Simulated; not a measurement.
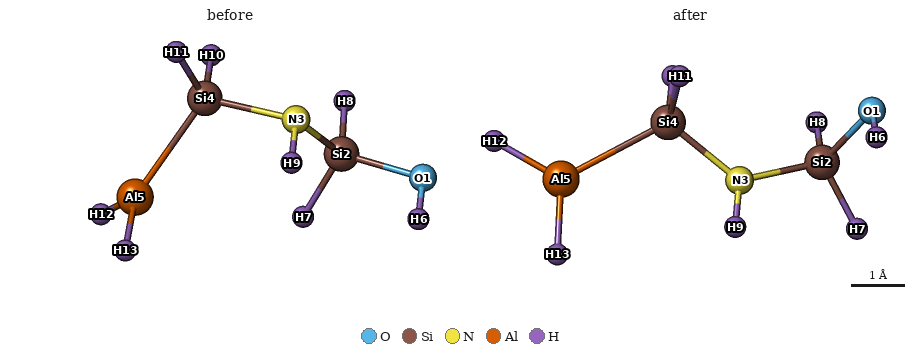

The structure of AlSi2NH8O before (left) and after (right) a relaxation, at one scale.

The picture is a ball-and-stick view, seen at a tilt.

The run prepares the start of a later molecular dynamics calculation, from a guessed geometry.

Theory: RKS BHLYP/STO-3G. (no spin polarisation; force threshold 0.02 eV/Å; at most 40 steps)

What changed between the two?

Answer. After 26 accepted moves (32 points after the start) the energy has fallen by 0.765 eV. The largest force component goes from 2.4 to 0.017 eV/Å. The line search rejected the trial steps at points 8, 20, 21, 23, 29, 31 of the run, counted from 0. The forces were under the threshold at step 24 (counted from 0), but the run went on from there. H12 moves most after the best rigid fit: 2.33 Å. Largest moves by element: H 2.33 Å, N 1.46 Å, O 1.36 Å, Al 0.78 Å, Si 0.51 Å. Near-neighbour distances that change, for instance: N3–H9 1.107 → 1.024 Å, N3–Si4 1.829 → 1.748 Å, Al5–H12 1.568 → 1.489 Å, Si4–H10 1.506 → 1.438 Å. Among the angles between lasting bonds that change: Si2–N3–Si4 109.9° → 127.7°, Si4–N3–H9 104.9° → 115.5°, Si2–N3–H9 107.2° → 115.3°. Among other motions, groups turn about Si4–Al5 by about 40°.

Limits of the set-up: STO-3G is a minimal basis, so the numbers are rough.

The BHLYP/STO-3G relaxation behind this (13 atoms in its input) took 92 s of wall time on one thread of Arm Neoverse V1, with a peak memory of 0.14 GiB. Launch command: `dft run input.yaml --threads 1 --pin off --max-ram 2048MiB --backend cpu --events-out ev --progress --plain --runs-dir out`. The host was shared with other jobs. The program was a development build.
